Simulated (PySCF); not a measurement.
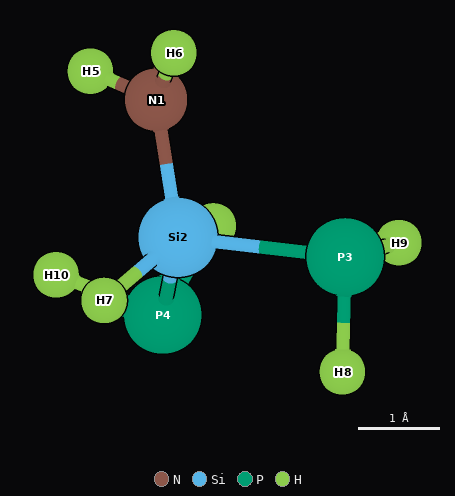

The structure (ball-and-stick view, seen at a tilt; atoms are numbered from 1 in the order of the input). Bond lengths as drawn: H–N 1.01 to 1.02 Å, H–P 1.43 Å, H–Si 1.50 Å, N–Si 1.73 Å and P–Si 2.26 Å.

**What a change does: NMR shielding calculation on SiP2NH7**

System: SiP2NH7.
Method of run 1: GIAO PBE0/STO-3G NMR shielding, non-relativistic, gas phase (PySCF 2.14.0).

The geometry comes from this level: PBE0-D3(BJ)/def2-SVP. Text and figures count atoms from 1; the logs count them from 0 in places.

## The input, run 1
```
{"job": {"kind": "nmr", "xc": "PBE0", "basis": "STO-3G", "pop": true}, "charge": 0, "multiplicity": 1}
N     -0.541974    -1.230811     0.997154
Si    -0.223179    -0.304593    -0.430528
P      2.025760    -0.081035    -0.524755
P     -1.279026     1.695223    -0.349712
H     -1.496619    -1.341563     1.321617
H      0.000163    -2.071624     1.172236
H     -0.628527    -0.919464    -1.740918
H      1.978814     0.731952    -1.698379
H      2.062662     1.030577     0.372103
H     -2.575440     1.120834    -0.149671
H     -1.031437     1.848363     1.049845
```

The first line tells a small driver script what to run in PySCF; the rest is the geometry in Å.

Launched with:
```bash
OMP_NUM_THREADS=1 python <driver script> task.json out
```

Hardware: 1 CPU thread, shared host.

## Output (run 1)
```
coarse grid: 10280 points
cycle   1  E = -1018.9014659176  dE = -3.653e-01  |g| = 4.388e-01  |ddm| = 3.821e+00
cycle   2  E = -1018.9120092352  dE = -1.054e-02  |g| = 4.183e-01  |ddm| = 1.225e+00
cycle   3  E = -1018.9673808654  dE = -5.537e-02  |g| = 2.119e-02  |ddm| = 6.274e-01
cycle   4  E = -1018.9675627610  dE = -1.819e-04  |g| = 7.766e-03  |ddm| = 5.629e-02
cycle   5  E = -1018.9675873902  dE = -2.463e-05  |g| = 1.636e-03  |ddm| = 1.653e-02
cycle   6  E = -1018.9675885987  dE = -1.209e-06  |g| = 2.865e-04  |ddm| = 4.221e-03
final grid: 84376 points
cycle   7  E = -1018.9320941237  dE = -5.091e-06  |g| = 3.653e-03  |ddm| = 1.290e-02
cycle   8  E = -1018.9320949964  dE = -8.727e-07  |g| = 3.364e-03  |ddm| = 1.120e-02
cycle   9  E = -1018.9320988611  dE = -3.865e-06  |g| = 1.624e-04  |ddm| = 5.346e-03
cycle  10  E = -1018.9320988729  dE = -1.183e-08  |g| = 1.367e-05  |ddm| = 3.423e-04
cycle  11  E = -1018.9320988730  dE = -7.640e-11  |g| = 6.050e-06  |ddm| = 4.135e-05
converged SCF energy = -1018.9320988730

GIAO shielding tensors (ppm)
atom      isotropic    diamagn.    paramagn.     s11        s22        s33       span
  0 N      331.128     313.650      17.478    286.024    305.034    402.327    116.304
  1 Si     506.860     871.327    -364.467    432.231    513.453    574.896    142.665
  2 P      728.171     955.450    -227.278    691.120    717.910    775.484     84.365
  3 P      727.773     955.896    -228.122    699.577    714.784    768.959     69.382
  4 H       34.583      32.092       2.491     24.370     31.988     47.392     23.022
  5 H       34.224      31.421       2.803     23.728     31.540     47.405     23.677
  6 H       30.324      32.211      -1.887     26.860     27.114     36.997     10.138
  7 H       32.420      31.869       0.552     27.259     29.688     40.314     13.055
  8 H       32.394      32.920      -0.526     27.028     30.550     39.604     12.576
  9 H       32.465      32.248       0.218     27.350     29.831     40.216     12.866
 10 H       32.273      33.175      -0.901     27.044     30.198     39.577     12.533
```

Run 2 used a changed input.

## The two runs side by side

| quantity | run 1 | run 2 |
| --- | --- | --- |
| outcome | converged | converged |
| total energy (hartree) | −1018.932099 | −1030.560390 |
| HOMO (eV) | −3.58 | −7.10 |
| LUMO (eV) | 5.58 | 0.53 |
| dipole moment (D) | 1.34 | 2.33 |
| shielding of N1 (ppm) | 331.1 | 256.5 |
| shielding of Si2 (ppm) | 506.9 | 423.5 |
| shielding of P3 (ppm) | 728.2 | 623.4 |
| shielding of P4 (ppm) | 727.8 | 614.3 |
| shielding of H7 (ppm) | 30.3 | 27.1 |
| shielding of H9 (ppm) | 32.4 | 30.9 |
| shielding of H10 (ppm) | 32.5 | 30.6 |
| SCF iterations | 11 | 11 |
| basis functions | 39 | 62 |
| wall time (shared host) | 2.4 s | 4.5 s |

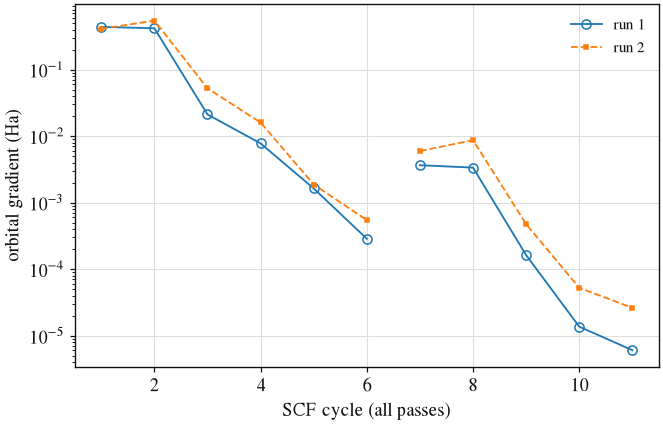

Convergence of the two runs: orbital gradient against the SCF cycle. A break in a curve parts two SCF passes (coarse and final grid). Run 1 takes 11 cycles in all, and run 2 takes 11.

What was changed in the input?

The change (lines with − go, lines with + come):
```diff
-"basis": "STO-3G"
+"basis": "6-31G"
```

The total energy of run 2 is 7296.9 kcal/mol lower, which measures the change of settings and not a stability. The HOMO goes from −3.58 to −7.10 eV. The LUMO goes from 5.58 to 0.53 eV. The dipole moment goes from 1.34 to 2.33 D. Of all shieldings, the largest change is that of P4, by −113.5 ppm. The number of SCF iterations is the same. The basis functions go from 39 to 62.

## Output (run 2)
```
coarse grid: 10280 points
cycle   1  E = -1030.5739654636  dE =  1.678e-01  |g| = 4.096e-01  |ddm| = 3.046e+00
cycle   2  E = -1030.5480104384  dE =  2.596e-02  |g| = 5.464e-01  |ddm| = 1.221e+00
cycle   3  E = -1030.6196124774  dE = -7.160e-02  |g| = 5.223e-02  |ddm| = 7.037e-01
cycle   4  E = -1030.6204614965  dE = -8.490e-04  |g| = 1.604e-02  |ddm| = 1.177e-01
cycle   5  E = -1030.6205589553  dE = -9.746e-05  |g| = 1.874e-03  |ddm| = 3.227e-02
cycle   6  E = -1030.6205606359  dE = -1.681e-06  |g| = 5.471e-04  |ddm| = 6.613e-03
final grid: 84376 points
cycle   7  E = -1030.5603802375  dE = -5.342e-06  |g| = 5.970e-03  |ddm| = 2.023e-02
cycle   8  E = -1030.5603711582  dE =  9.079e-06  |g| = 8.696e-03  |ddm| = 1.756e-02
cycle   9  E = -1030.5603895856  dE = -1.843e-05  |g| = 4.749e-04  |ddm| = 9.964e-03
cycle  10  E = -1030.5603896659  dE = -8.028e-08  |g| = 5.242e-05  |ddm| = 9.019e-04
cycle  11  E = -1030.5603896667  dE = -8.317e-10  |g| = 2.628e-05  |ddm| = 1.737e-04
converged SCF energy = -1030.5603896667

GIAO shielding tensors (ppm)
atom      isotropic    diamagn.    paramagn.     s11        s22        s33       span
  0 N      256.530     323.254     -66.724    215.724    260.011    293.856     78.132
  1 Si     423.539     879.488    -455.950    359.927    420.695    489.994    130.068
  2 P      623.369     967.032    -343.663    577.738    617.757    674.612     96.874
  3 P      614.291     967.244    -352.952    572.881    624.142    645.851     72.970
  4 H       33.359      31.030       2.329     24.744     29.855     45.480     20.736
  5 H       32.895      30.489       2.406     23.887     28.992     45.805     21.918
  6 H       27.118      29.070      -1.952     23.580     24.527     33.247      9.666
  7 H       31.007      30.310       0.698     26.238     28.028     38.756     12.519
  8 H       30.889      30.499       0.389     26.141     28.929     37.595     11.454
  9 H       30.618      30.764      -0.146     25.724     27.706     38.425     12.700
 10 H       30.816      30.549       0.267     26.296     28.359     37.792     11.496
```

Hardware for the timed runs behind this: one thread of Arm Neoverse V2. The machines were shared with other jobs.
